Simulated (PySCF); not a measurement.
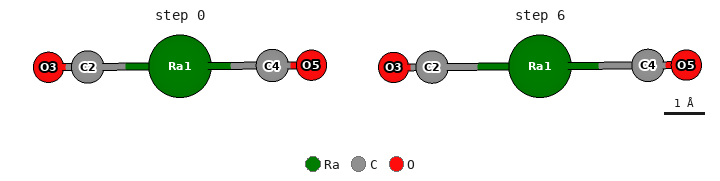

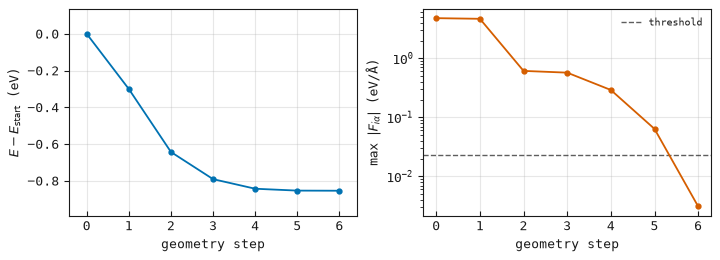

First and last geometry of a relaxation of RaC₂O₂ (charge +2), with the history of the run. Style: ball-and-stick. Shown at a tilt.

Method: RKS TPSS, Ra CRENBL with ECP78, C def2-SVP, O def2-SVP; non-relativistic Hamiltonian with scalar-relativistic core potentials; density fitting in PySCF. Settings: symmetry kept (D∞h).

What do the curves and the structures tell?

Answer. It converged. The largest moves after the best rigid fit, 0.46 Å, are those of C2 and C4. By element the largest moves are C 0.46 Å, O 0.44 Å. Ra stays in place. Near-neighbour distances that change, for instance: Ra1–C2 2.714 → 3.172 Å, C2–O3 1.150 → 1.129 Å. The energy falls by 0.854 eV in 6 geometry steps. The largest force component goes from 4.8 to 0.0031 eV/Å.

The PySCF run behind this (5 atoms in its input) needed 18 s on 2 threads of Arm Neoverse V1. The host was shared, so the time is rough.
